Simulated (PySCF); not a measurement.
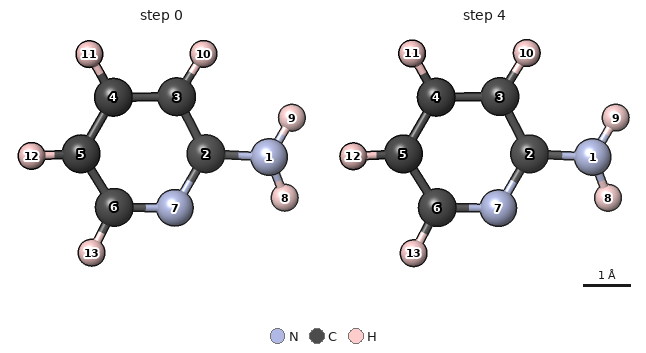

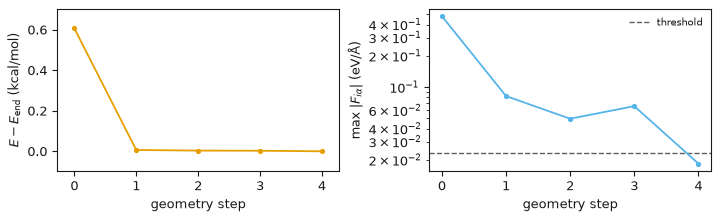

First and last geometry of a relaxation of C₅H₆N₂, with the history of the run. A ball-and-stick model, seen at a tilt.

The start comes from GFN2-xTB.

Computed with PBE0-D3(BJ)/def2-SVP geometry optimisation, gas phase in PySCF 2.14.0, density-fitted response routines. 

Question: Did the run converge, and what did it change?

Answer: It converged. Over 4 geometry steps the energy falls by 0.61 kcal/mol. The largest force component goes from 0.48 to 0.018 eV/Å. The atom that moves furthest after the best rigid fit is H12 (0.029 Å). Largest moves by element: H 0.029 Å, N 0.017 Å, C 0.017 Å. Among the contacts that change: C6–H13 1.083 → 1.097 Å, C3–H10 1.080 → 1.092 Å, C2–C3 1.403 → 1.412 Å, C5–C6 1.383 → 1.391 Å.

The PBE0-D3(BJ)/def2-SVP geometry optimisation behind this (13 atoms in its input) took 30 s of wall time on one thread (processor not recorded).
